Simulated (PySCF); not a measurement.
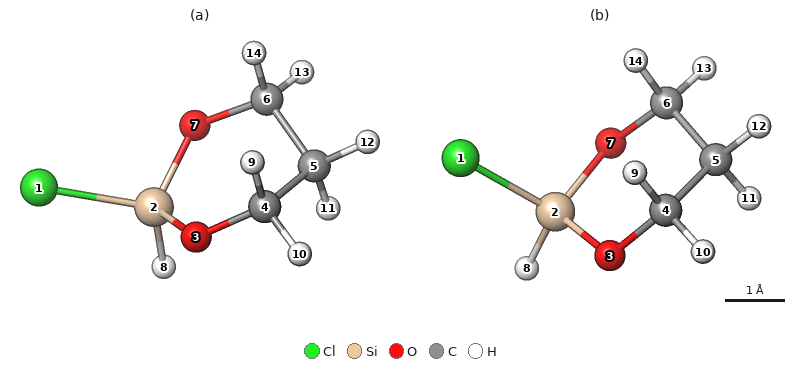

The structure of C₃H₇ClO₂Si before (left) and after (right) a relaxation, at one scale.

The picture is a ball-and-stick view, seen from a free direction.

The start comes from GFN2-xTB. Its atoms were then displaced at random by about 0.01 Å.

Computed with PBE0-D3(BJ)/def2-SVP geometry optimisation, gas phase in PySCF 2.14.0, density-fitted response routines. 

**Summarise the run.**

Over 12 geometry steps the energy falls by 6.78 kcal/mol. Cl1 moves most after the best rigid fit: 0.82 Å. By element the largest moves are Cl 0.82 Å, H 0.63 Å, O 0.52 Å, C 0.16 Å, Si 0.12 Å. Among the contacts that change: O3–C4 1.353 → 1.417 Å, Cl1–Si2 2.003 → 2.066 Å, Si2–O7 1.616 → 1.650 Å, C5–H11 1.072 → 1.103 Å. Bond angles that change, for instance: Si2–O3–C4 122.8° → 118.9°, H11–C5–H12 110.2° → 107.3°, Si2–O7–C6 121.8° → 118.9°. Among other motions, torsion angles change about Si2–O7 by about 50°, Si2–O3 by about 50°, C6–O7 by about 25°.

Time and hardware: the PBE0-D3(BJ)/def2-SVP geometry optimisation behind this (14 atoms in its input) took 1.7 min on one thread of Intel Xeon Platinum 8488C, with a peak memory of 0.64 GiB. The host was shared with other jobs, which can slow a run.
